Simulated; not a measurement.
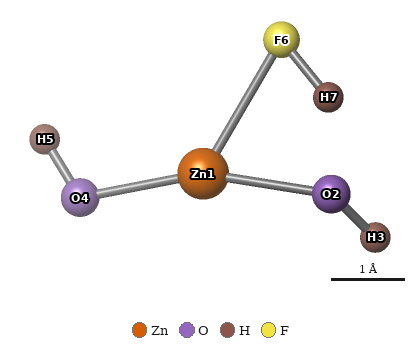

*The structure as given in the input (ball-and-stick view, seen at a tilt; atoms are numbered from 1 in the order of the input). Sticks mark near contacts.*

Bond lengths as drawn: F–H 1.05 Å, F–Zn 2.13 Å, H–O 0.96 Å and O–Zn 1.78 to 1.87 Å.

# Molecular dynamics, with input and output: ZnH$_{3}$O$_{2}$F (part 1 of 3)

- system: ZnH$_{3}$O$_{2}$F
- method: RKS PBE0/def2-SVP

It belongs to a series of runs on one base structure; here: dynamics from the highest image of the converged band. Figures and captions count atoms from 1; the log counts them from 0 in places.

**Input**
```yaml
crystal:
  periodic: [false, false, false]
  atoms:
    - { symbol: Zn, position_ang: [0.06825, -0.163841, 0.022478] }
    - { symbol: O, position_ang: [-0.031763, 0.15582, 1.863281] }
    - { symbol: H, position_ang: [-0.695698, -0.255492, 2.423596] }
    - { symbol: O, position_ang: [-0.393518, -0.237562, -1.691465] }
    - { symbol: H, position_ang: [0.323276, -0.542415, -2.257256] }
    - { symbol: F, position_ang: [1.908925, -0.648286, 0.980578] }
    - { symbol: H, position_ang: [1.20853, -0.351525, 1.701989] }
basis:
  gaussian: { orbitals: def2-SVP }
hamiltonian:
  xc: pbe0
md:
  timestep: 0.5
  n_steps: 200
  ensemble: nve
  temperature: 300.0
  initial_velocities: maxwell_boltzmann
  seed: 9998
```

Run as:
```bash
dft run input.yaml --threads 2 --pin off --max-ram 3072MiB --backend cpu --events-out ev --progress --plain --runs-dir out
```

**The program's output**
```
Engine: dft, aarch64-unknown-linux-gnu
Functional definition: PBE0
  parameter a = 0.25
  parameter kappa = 0.804
  parameter beta = 0.06672455060314922
  exchange = (1 - a)*pbe_x(kappa = kappa, mu = beta*pi^2/3) + a*exact_x
  correlation = pbe_c(beta = beta)
906 factors; integrals over basis functions are off by at most 3.6e-4 eV
mean field evaluation 1: about -55244.6727 eV, gradient 7.7e1 eV
mean field evaluation 2: about -55220.6460 eV, gradient 1.3e2 eV
mean field evaluation 4: about -55254.5578 eV, gradient 7.1e0 eV
mean field evaluation 8: about -55254.7185 eV, gradient 2.4e-1 eV
mean field evaluation 16: about -55254.7185 eV, gradient 7.3e-6 eV
mean field -55254.71854506 eV, -2030.5734535377 hartree, gradient 7.3e-6 eV, S^2 0.000000; 0 other end points of the search recorded, 0 dependent functions left out
the calculation of the forces begins
reference -55254.71857907 eV, -2030.5734547874 hartree; 29, 29 occupied and 59, 59 virtual orbitals, 906 factors
md step     0: t =     0.00 fs  T =   300.0 K  F+E_penalty+E_count = -55254.71854506 eV  E_kin = 0.193890 eV  conserved = -55254.52465506 eV  (27 SCF iters)
these checks for a lower state are left out or cut short: starts, cluster_reference, orbital_swaps, neighbouring_geometries, increment
906 factors; integrals over basis functions are off by at most 3.6e-4 eV
mean field -55254.71643885 eV, -2030.5733761356 hartree, gradient 8.3e-6 eV, S^2 0.000000; 0 other end points of the search recorded, 0 dependent functions left out
the calculation of the forces begins
reference -55254.71647286 eV, -2030.5733773856 hartree; 29, 29 occupied and 59, 59 virtual orbitals, 906 factors
md step     1: t =     0.50 fs  T =   296.9 K  F+E_penalty+E_count = -55254.71643885 eV  E_kin = 0.191854 eV  conserved = -55254.52458443 eV  (33 SCF iters)
[... from here on the SCF iterations and repeated set-up lines of each step are left out, up to the last step ...]
md step     2: t =     1.00 fs  T =   289.0 K  F+E_penalty+E_count = -55254.71121476 eV  E_kin = 0.186768 eV  conserved = -55254.52444634 eV  (33 SCF iters)
md step     3: t =     1.50 fs  T =   279.5 K  F+E_penalty+E_count = -55254.70492718 eV  E_kin = 0.180617 eV  conserved = -55254.52431062 eV  (33 SCF iters)
md step     4: t =     2.00 fs  T =   271.3 K  F+E_penalty+E_count = -55254.69960905 eV  E_kin = 0.175358 eV  conserved = -55254.52425133 eV  (33 SCF iters)
md step     5: t =     2.50 fs  T =   265.9 K  F+E_penalty+E_count = -55254.69616113 eV  E_kin = 0.171866 eV  conserved = -55254.52429500 eV  (33 SCF iters)
md step     6: t =     3.00 fs  T =   262.3 K  F+E_penalty+E_count = -55254.69395257 eV  E_kin = 0.169551 eV  conserved = -55254.52440113 eV  (33 SCF iters)
md step     7: t =     3.50 fs  T =   258.3 K  F+E_penalty+E_count = -55254.69141969 eV  E_kin = 0.166926 eV  conserved = -55254.52449342 eV  (33 SCF iters)
md step     8: t =     4.00 fs  T =   251.7 K  F+E_penalty+E_count = -55254.68720366 eV  E_kin = 0.162690 eV  conserved = -55254.52451388 eV  (33 SCF iters)
md step     9: t =     4.50 fs  T =   242.3 K  F+E_penalty+E_count = -55254.68103222 eV  E_kin = 0.156578 eV  conserved = -55254.52445454 eV  (33 SCF iters)
md step    10: t =     5.00 fs  T =   231.3 K  F+E_penalty+E_count = -55254.67385830 eV  E_kin = 0.149508 eV  conserved = -55254.52435046 eV  (33 SCF iters)
md step    11: t =     5.50 fs  T =   221.4 K  F+E_penalty+E_count = -55254.66732304 eV  E_kin = 0.143068 eV  conserved = -55254.52425470 eV  (33 SCF iters)
md step    12: t =     6.00 fs  T =   214.6 K  F+E_penalty+E_count = -55254.66293264 eV  E_kin = 0.138721 eV  conserved = -55254.52421137 eV  (33 SCF iters)
md step    13: t =     6.50 fs  T =   212.2 K  F+E_penalty+E_count = -55254.66136011 eV  E_kin = 0.137120 eV  conserved = -55254.52424039 eV  (33 SCF iters)
md step    14: t =     7.00 fs  T =   213.2 K  F+E_penalty+E_count = -55254.66212670 eV  E_kin = 0.137794 eV  conserved = -55254.52433251 eV  (33 SCF iters)
md step    15: t =     7.50 fs  T =   215.5 K  F+E_penalty+E_count = -55254.66375486 eV  E_kin = 0.139303 eV  conserved = -55254.52445159 eV  (32 SCF iters)
md step    16: t =     8.00 fs  T =   216.3 K  F+E_penalty+E_count = -55254.66435155 eV  E_kin = 0.139807 eV  conserved = -55254.52454488 eV  (28 SCF iters)
md step    17: t =     8.50 fs  T =   213.3 K  F+E_penalty+E_count = -55254.66244524 eV  E_kin = 0.137882 eV  conserved = -55254.52456331 eV  (32 SCF iters)
md step    18: t =     9.00 fs  T =   206.2 K  F+E_penalty+E_count = -55254.65774455 eV  E_kin = 0.133255 eV  conserved = -55254.52448918 eV  (33 SCF iters)
md step    19: t =     9.50 fs  T =   196.6 K  F+E_penalty+E_count = -55254.65139097 eV  E_kin = 0.127035 eV  conserved = -55254.52435613 eV  (33 SCF iters)
md step    20: t =    10.00 fs  T =   187.5 K  F+E_penalty+E_count = -55254.64541812 eV  E_kin = 0.121177 eV  conserved = -55254.52424112 eV  (33 SCF iters)
md step    21: t =    10.50 fs  T =   181.6 K  F+E_penalty+E_count = -55254.64158783 eV  E_kin = 0.117373 eV  conserved = -55254.52421466 eV  (33 SCF iters)
md step    22: t =    11.00 fs  T =   179.5 K  F+E_penalty+E_count = -55254.64032495 eV  E_kin = 0.116035 eV  conserved = -55254.52428961 eV  (32 SCF iters)
md step    23: t =    11.50 fs  T =   179.7 K  F+E_penalty+E_count = -55254.64052169 eV  E_kin = 0.116111 eV  conserved = -55254.52441026 eV  (33 SCF iters)
md step    24: t =    12.00 fs  T =   179.3 K  F+E_penalty+E_count = -55254.64036481 eV  E_kin = 0.115869 eV  conserved = -55254.52449576 eV  (33 SCF iters)
md step    25: t =    12.50 fs  T =   176.5 K  F+E_penalty+E_count = -55254.63855345 eV  E_kin = 0.114057 eV  conserved = -55254.52449646 eV  (33 SCF iters)
md step    26: t =    13.00 fs  T =   171.2 K  F+E_penalty+E_count = -55254.63506964 eV  E_kin = 0.110651 eV  conserved = -55254.52441829 eV  (33 SCF iters)
md step    27: t =    13.50 fs  T =   165.3 K  F+E_penalty+E_count = -55254.63111276 eV  E_kin = 0.106805 eV  conserved = -55254.52430817 eV  (33 SCF iters)
md step    28: t =    14.00 fs  T =   161.2 K  F+E_penalty+E_count = -55254.62839043 eV  E_kin = 0.104168 eV  conserved = -55254.52422260 eV  (25 SCF iters)
md step    29: t =    14.50 fs  T =   161.0 K  F+E_penalty+E_count = -55254.62823373 eV  E_kin = 0.104031 eV  conserved = -55254.52420263 eV  (25 SCF iters)
md step    30: t =    15.00 fs  T =   165.1 K  F+E_penalty+E_count = -55254.63094744 eV  E_kin = 0.106688 eV  conserved = -55254.52425982 eV  (24 SCF iters)
md step    31: t =    15.50 fs  T =   172.1 K  F+E_penalty+E_count = -55254.63562378 eV  E_kin = 0.111250 eV  conserved = -55254.52437389 eV  (32 SCF iters)
md step    32: t =    16.00 fs  T =   179.4 K  F+E_penalty+E_count = -55254.64046685 eV  E_kin = 0.115968 eV  conserved = -55254.52449836 eV  (33 SCF iters)
md step    33: t =    16.50 fs  T =   184.1 K  F+E_penalty+E_count = -55254.64353077 eV  E_kin = 0.118955 eV  conserved = -55254.52457604 eV  (33 SCF iters)
md step    34: t =    17.00 fs  T =   184.2 K  F+E_penalty+E_count = -55254.64361776 eV  E_kin = 0.119054 eV  conserved = -55254.52456352 eV  (28 SCF iters)
md step    35: t =    17.50 fs  T =   180.2 K  F+E_penalty+E_count = -55254.64093694 eV  E_kin = 0.116477 eV  conserved = -55254.52445989 eV  (33 SCF iters)
md step    36: t =    18.00 fs  T =   174.5 K  F+E_penalty+E_count = -55254.63709266 eV  E_kin = 0.112774 eV  conserved = -55254.52431889 eV  (33 SCF iters)
md step    37: t =    18.50 fs  T =   170.2 K  F+E_penalty+E_count = -55254.63424496 eV  E_kin = 0.110021 eV  conserved = -55254.52422415 eV  (33 SCF iters)
md step    38: t =    19.00 fs  T =   169.6 K  F+E_penalty+E_count = -55254.63384087 eV  E_kin = 0.109608 eV  conserved = -55254.52423324 eV  (33 SCF iters)
md step    39: t =    19.50 fs  T =   172.4 K  F+E_penalty+E_count = -55254.63575175 eV  E_kin = 0.111418 eV  conserved = -55254.52433421 eV  (33 SCF iters)
md step    40: t =    20.00 fs  T =   176.4 K  F+E_penalty+E_count = -55254.63845033 eV  E_kin = 0.113994 eV  conserved = -55254.52445585 eV  (32 SCF iters)
md step    41: t =    20.50 fs  T =   178.8 K  F+E_penalty+E_count = -55254.64007741 eV  E_kin = 0.115555 eV  conserved = -55254.52452192 eV  (33 SCF iters)
md step    42: t =    21.00 fs  T =   178.1 K  F+E_penalty+E_count = -55254.63960419 eV  E_kin = 0.115105 eV  conserved = -55254.52449968 eV  (33 SCF iters)
md step    43: t =    21.50 fs  T =   174.8 K  F+E_penalty+E_count = -55254.63735397 eV  E_kin = 0.112944 eV  conserved = -55254.52441002 eV  (33 SCF iters)
md step    44: t =    22.00 fs  T =   170.8 K  F+E_penalty+E_count = -55254.63470569 eV  E_kin = 0.110401 eV  conserved = -55254.52430465 eV  (33 SCF iters)
md step    45: t =    22.50 fs  T =   168.7 K  F+E_penalty+E_count = -55254.63329930 eV  E_kin = 0.109063 eV  conserved = -55254.52423675 eV  (33 SCF iters)
md step    46: t =    23.00 fs  T =   170.1 K  F+E_penalty+E_count = -55254.63420150 eV  E_kin = 0.109963 eV  conserved = -55254.52423855 eV  (33 SCF iters)
md step    47: t =    23.50 fs  T =   174.9 K  F+E_penalty+E_count = -55254.63738252 eV  E_kin = 0.113068 eV  conserved = -55254.52431445 eV  (32 SCF iters)
md step    48: t =    24.00 fs  T =   181.4 K  F+E_penalty+E_count = -55254.64165757 eV  E_kin = 0.117220 eV  conserved = -55254.52443708 eV  (32 SCF iters)
md step    49: t =    24.50 fs  T =   186.5 K  F+E_penalty+E_count = -55254.64511688 eV  E_kin = 0.120560 eV  conserved = -55254.52455701 eV  (32 SCF iters)
md step    50: t =    25.00 fs  T =   187.7 K  F+E_penalty+E_count = -55254.64591251 eV  E_kin = 0.121294 eV  conserved = -55254.52461813 eV  (31 SCF iters)
md step    51: t =    25.50 fs  T =   183.4 K  F+E_penalty+E_count = -55254.64313064 eV  E_kin = 0.118546 eV  conserved = -55254.52458460 eV  (31 SCF iters)
md step    52: t =    26.00 fs  T =   174.6 K  F+E_penalty+E_count = -55254.63732956 eV  E_kin = 0.112863 eV  conserved = -55254.52446693 eV  (27 SCF iters)
md step    53: t =    26.50 fs  T =   164.0 K  F+E_penalty+E_count = -55254.63035030 eV  E_kin = 0.106022 eV  conserved = -55254.52432828 eV  (32 SCF iters)
md step    54: t =    27.00 fs  T =   154.9 K  F+E_penalty+E_count = -55254.62434524 eV  E_kin = 0.100095 eV  conserved = -55254.52425025 eV  (32 SCF iters)
md step    55: t =    27.50 fs  T =   149.0 K  F+E_penalty+E_count = -55254.62054758 eV  E_kin = 0.096273 eV  conserved = -55254.52427494 eV  (32 SCF iters)
md step    56: t =    28.00 fs  T =   145.8 K  F+E_penalty+E_count = -55254.61862875 eV  E_kin = 0.094254 eV  conserved = -55254.52437448 eV  (32 SCF iters)
md step    57: t =    28.50 fs  T =   143.3 K  F+E_penalty+E_count = -55254.61711568 eV  E_kin = 0.092643 eV  conserved = -55254.52447234 eV  (32 SCF iters)
md step    58: t =    29.00 fs  T =   139.3 K  F+E_penalty+E_count = -55254.61453799 eV  E_kin = 0.090037 eV  conserved = -55254.52450094 eV  (31 SCF iters)
md step    59: t =    29.50 fs  T =   133.1 K  F+E_penalty+E_count = -55254.61046173 eV  E_kin = 0.086019 eV  conserved = -55254.52444273 eV  (32 SCF iters)
md step    60: t =    30.00 fs  T =   126.0 K  F+E_penalty+E_count = -55254.60578138 eV  E_kin = 0.081451 eV  conserved = -55254.52433072 eV  (32 SCF iters)
md step    61: t =    30.50 fs  T =   120.7 K  F+E_penalty+E_count = -55254.60223130 eV  E_kin = 0.078009 eV  conserved = -55254.52422206 eV  (31 SCF iters)
md step    62: t =    31.00 fs  T =   119.7 K  F+E_penalty+E_count = -55254.60150476 eV  E_kin = 0.077336 eV  conserved = -55254.52416832 eV  (25 SCF iters)
md step    63: t =    31.50 fs  T =   124.2 K  F+E_penalty+E_count = -55254.60444269 eV  E_kin = 0.080247 eV  conserved = -55254.52419565 eV  (25 SCF iters)
md step    64: t =    32.00 fs  T =   133.6 K  F+E_penalty+E_count = -55254.61061296 eV  E_kin = 0.086315 eV  conserved = -55254.52429779 eV  (25 SCF iters)
md step    65: t =    32.50 fs  T =   145.4 K  F+E_penalty+E_count = -55254.61841016 eV  E_kin = 0.093973 eV  conserved = -55254.52443751 eV  (32 SCF iters)
md step    66: t =    33.00 fs  T =   156.4 K  F+E_penalty+E_count = -55254.62564737 eV  E_kin = 0.101089 eV  conserved = -55254.52455789 eV  (31 SCF iters)
md step    67: t =    33.50 fs  T =   163.8 K  F+E_penalty+E_count = -55254.63045075 eV  E_kin = 0.105847 eV  conserved = -55254.52460392 eV  (32 SCF iters)
md step    68: t =    34.00 fs  T =   166.4 K  F+E_penalty+E_count = -55254.63210601 eV  E_kin = 0.107554 eV  conserved = -55254.52455169 eV  (32 SCF iters)
md step    69: t =    34.50 fs  T =   165.5 K  F+E_penalty+E_count = -55254.63141108 eV  E_kin = 0.106982 eV  conserved = -55254.52442907 eV  (32 SCF iters)
md step    70: t =    35.00 fs  T =   163.9 K  F+E_penalty+E_count = -55254.63023317 eV  E_kin = 0.105925 eV  conserved = -55254.52430784 eV  (26 SCF iters)
md step    71: t =    35.50 fs  T =   164.3 K  F+E_penalty+E_count = -55254.63041779 eV  E_kin = 0.106158 eV  conserved = -55254.52425965 eV  (32 SCF iters)
md step    72: t =    36.00 fs  T =   167.7 K  F+E_penalty+E_count = -55254.63271561 eV  E_kin = 0.108411 eV  conserved = -55254.52430485 eV  (32 SCF iters)
md step    73: t =    36.50 fs  T =   173.4 K  F+E_penalty+E_count = -55254.63647605 eV  E_kin = 0.112077 eV  conserved = -55254.52439944 eV  (32 SCF iters)
md step    74: t =    37.00 fs  T =   179.2 K  F+E_penalty+E_count = -55254.64029966 eV  E_kin = 0.115828 eV  conserved = -55254.52447154 eV  (32 SCF iters)
md step    75: t =    37.50 fs  T =   183.6 K  F+E_penalty+E_count = -55254.64311727 eV  E_kin = 0.118644 eV  conserved = -55254.52447303 eV  (32 SCF iters)
md step    76: t =    38.00 fs  T =   186.5 K  F+E_penalty+E_count = -55254.64493095 eV  E_kin = 0.120526 eV  conserved = -55254.52440474 eV  (32 SCF iters)
md step    77: t =    38.50 fs  T =   189.6 K  F+E_penalty+E_count = -55254.64681961 eV  E_kin = 0.122513 eV  conserved = -55254.52430668 eV  (32 SCF iters)
md step    78: t =    39.00 fs  T =   195.1 K  F+E_penalty+E_count = -55254.65033306 eV  E_kin = 0.126102 eV  conserved = -55254.52423133 eV  (31 SCF iters)
md step    79: t =    39.50 fs  T =   204.9 K  F+E_penalty+E_count = -55254.65667393 eV  E_kin = 0.132454 eV  conserved = -55254.52421944 eV  (32 SCF iters)
md step    80: t =    40.00 fs  T =   219.3 K  F+E_penalty+E_count = -55254.66605131 eV  E_kin = 0.141765 eV  conserved = -55254.52428589 eV  (32 SCF iters)
md step    81: t =    40.50 fs  T =   236.8 K  F+E_penalty+E_count = -55254.67744244 eV  E_kin = 0.153028 eV  conserved = -55254.52441476 eV  (32 SCF iters)
md step    82: t =    41.00 fs  T =   254.2 K  F+E_penalty+E_count = -55254.68884765 eV  E_kin = 0.164285 eV  conserved = -55254.52456227 eV  (32 SCF iters)
md step    83: t =    41.50 fs  T =   268.2 K  F+E_penalty+E_count = -55254.69798974 eV  E_kin = 0.173322 eV  conserved = -55254.52466779 eV  (31 SCF iters)
md step    84: t =    42.00 fs  T =   276.3 K  F+E_penalty+E_count = -55254.70326438 eV  E_kin = 0.178588 eV  conserved = -55254.52467661 eV  (32 SCF iters)
md step    85: t =    42.50 fs  T =   278.5 K  F+E_penalty+E_count = -55254.70457568 eV  E_kin = 0.180006 eV  conserved = -55254.52456983 eV  (32 SCF iters)
md step    86: t =    43.00 fs  T =   277.3 K  F+E_penalty+E_count = -55254.70359609 eV  E_kin = 0.179208 eV  conserved = -55254.52438762 eV  (32 SCF iters)
md step    87: t =    43.50 fs  T =   276.8 K  F+E_penalty+E_count = -55254.70313418 eV  E_kin = 0.178916 eV  conserved = -55254.52421773 eV  (27 SCF iters)
md step    88: t =    44.00 fs  T =   281.0 K  F+E_penalty+E_count = -55254.70579048 eV  E_kin = 0.181642 eV  conserved = -55254.52414835 eV  (31 SCF iters)
md step    89: t =    44.50 fs  T =   291.5 K  F+E_penalty+E_count = -55254.71263044 eV  E_kin = 0.188420 eV  conserved = -55254.52421044 eV  (25 SCF iters)
md step    90: t =    45.00 fs  T =   306.9 K  F+E_penalty+E_count = -55254.72271743 eV  E_kin = 0.198358 eV  conserved = -55254.52435993 eV  (32 SCF iters)
md step    91: t =    45.50 fs  T =   323.8 K  F+E_penalty+E_count = -55254.73377044 eV  E_kin = 0.209257 eV  conserved = -55254.52451295 eV  (32 SCF iters)
md step    92: t =    46.00 fs  T =   338.6 K  F+E_penalty+E_count = -55254.74343064 eV  E_kin = 0.218830 eV  conserved = -55254.52460079 eV  (32 SCF iters)
md step    93: t =    46.50 fs  T =   349.2 K  F+E_penalty+E_count = -55254.75031820 eV  E_kin = 0.225716 eV  conserved = -55254.52460227 eV  (32 SCF iters)
md step    94: t =    47.00 fs  T =   355.6 K  F+E_penalty+E_count = -55254.75437887 eV  E_kin = 0.229838 eV  conserved = -55254.52454070 eV  (32 SCF iters)
md step    95: t =    47.50 fs  T =   359.1 K  F+E_penalty+E_count = -55254.75654192 eV  E_kin = 0.232081 eV  conserved = -55254.52446076 eV  (32 SCF iters)
md step    96: t =    48.00 fs  T =   361.5 K  F+E_penalty+E_count = -55254.75802951 eV  E_kin = 0.233625 eV  conserved = -55254.52440455 eV  (31 SCF iters)
md step    97: t =    48.50 fs  T =   364.1 K  F+E_penalty+E_count = -55254.75969456 eV  E_kin = 0.235299 eV  conserved = -55254.52439584 eV  (32 SCF iters)
md step    98: t =    49.00 fs  T =   367.0 K  F+E_penalty+E_count = -55254.76164957 eV  E_kin = 0.237217 eV  conserved = -55254.52443229 eV  (32 SCF iters)
md step    99: t =    49.50 fs  T =   369.5 K  F+E_penalty+E_count = -55254.76330956 eV  E_kin = 0.238823 eV  conserved = -55254.52448639 eV  (32 SCF iters)
md step   100: t =    50.00 fs  T =   370.3 K  F+E_penalty+E_count = -55254.76383183 eV  E_kin = 0.239317 eV  conserved = -55254.52451515 eV  (32 SCF iters)
md step   101: t =    50.50 fs  T =   368.7 K  F+E_penalty+E_count = -55254.76278863 eV  E_kin = 0.238309 eV  conserved = -55254.52447976 eV  (32 SCF iters)
md step   102: t =    51.00 fs  T =   365.7 K  F+E_penalty+E_count = -55254.76075476 eV  E_kin = 0.236383 eV  conserved = -55254.52437162 eV  (32 SCF iters)
md step   103: t =    51.50 fs  T =   363.9 K  F+E_penalty+E_count = -55254.75941521 eV  E_kin = 0.235186 eV  conserved = -55254.52422952 eV  (32 SCF iters)
md step   104: t =    52.00 fs  T =   366.4 K  F+E_penalty+E_count = -55254.76094933 eV  E_kin = 0.236821 eV  conserved = -55254.52412879 eV  (32 SCF iters)
md step   105: t =    52.50 fs  T =   375.6 K  F+E_penalty+E_count = -55254.76687961 eV  E_kin = 0.242740 eV  conserved = -55254.52413928 eV  (29 SCF iters)
md step   106: t =    53.00 fs  T =   391.1 K  F+E_penalty+E_count = -55254.77703311 eV  E_kin = 0.252756 eV  conserved = -55254.52427666 eV  (32 SCF iters)
md step   107: t =    53.50 fs  T =   409.8 K  F+E_penalty+E_count = -55254.78932030 eV  E_kin = 0.264829 eV  conserved = -55254.52449081 eV  (32 SCF iters)
```

Cost: the PBE0/def2-SVP dynamics run behind this (7 atoms in its input) needed 6.8 min of wall time on 2 threads of Arm Neoverse V2, with a peak memory of 0.18 GiB. The host was shared with other jobs. The program was a development build.
